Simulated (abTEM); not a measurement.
# How Mg₂Ge diffracts electrons along [001]

Mg₂Ge, cubic, space group Fm3̄m (No. 225), with a = 6.418 Å. A parallel beam of 100 keV electrons enters along [001]; the intensities behind ever thicker crystals come from a multislice simulation (abTEM) with the atoms at rest. Each diffracted beam stands for itself alone; its equivalents by symmetry are as strong.

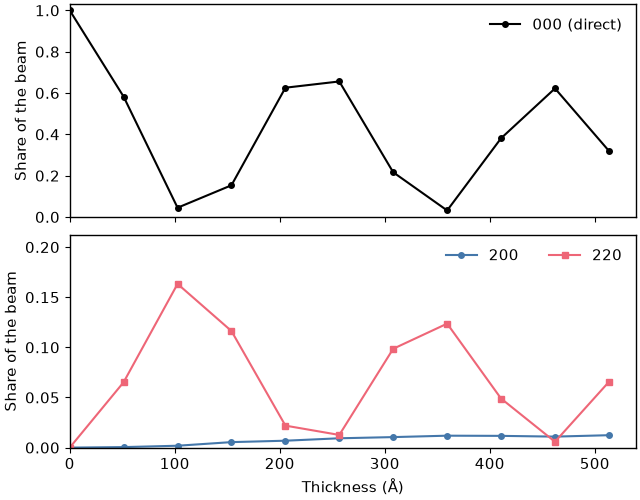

The direct beam falls to 4 % near 103 Å and is back at 66 % near 257 Å. Electrons scatter so strongly that those in the diffracted beams are scattered back again; in thick crystals intensity swings to and fro between the beams. The strongest diffracted beam, 220, reaches 16.3 % at 103 Å. The potential includes the change by bonding. With free atoms instead, the largest difference among the thicknesses shown is on 000 at 513 Å: 39.7 instead of 32.0 %.

Measured cost: 9.7 s on 1 thread of Arm Neoverse V1, shared host (abTEM, diffraction pattern, Mg2Ge).
